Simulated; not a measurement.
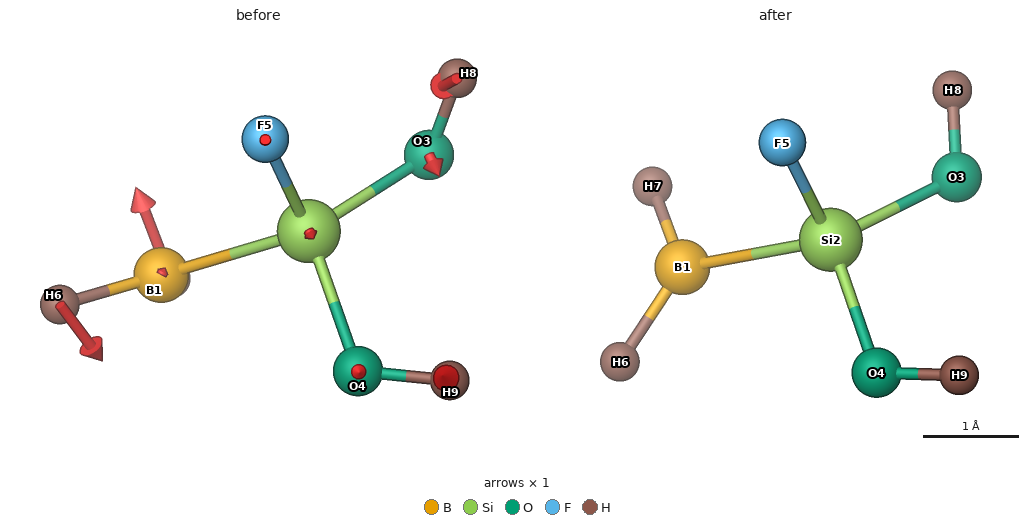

The structure of BSiH4O2F before (left) and after (right) a relaxation, at one scale. The red arrows give the displacements, at their true length.

Style: ball-and-stick. Shown at a tilt.

The start comes from PBE-D4/def2-SVP.

All numbers below come from an electronic-structure code, RKS PBE0-D4/def2-TZVP. (force threshold 0.005 eV/Å; at most 150 steps)

Summarise the run.

Over 32 accepted moves (39 points after the start) the energy falls by 2.70 kcal/mol. Largest force component: 1.1 eV/Å at the start, 0.0032 eV/Å at the end. The line search rejected the trial steps at points 3, 8, 12, 15, 18, 25, 35 of the run, counted from 0. The largest move after the best rigid fit is that of H7, 1.12 Å. By element the largest moves are H 1.12 Å, O 0.28 Å, Si 0.12 Å, B 0.09 Å, F 0.08 Å. Among the contacts that change: Si2–O4 1.670 → 1.626 Å, Si2–F5 1.647 → 1.605 Å, Si2–O3 1.675 → 1.639 Å, B1–H6 1.214 → 1.193 Å. Bond angles that change, for instance: B1–Si2–O4 104.1° → 111.1°, B1–Si2–F5 111.5° → 105.8°, O3–Si2–O4 110.3° → 106.5°. Among other motions, groups turn about B1–Si2 by about 60°, Si2–O3 by about 55°, Si2–O4 by about 20°.

The PBE0-D4/def2-TZVP relaxation behind this (9 atoms in its input) took 2.7 min (wall time) on 2 threads of Arm Neoverse V2. The command was `dft run in.yaml --threads 2 --pin off --events-out ev --progress --plain --max-ram 4352MiB`. The host was shared with other jobs. The program was a development build.
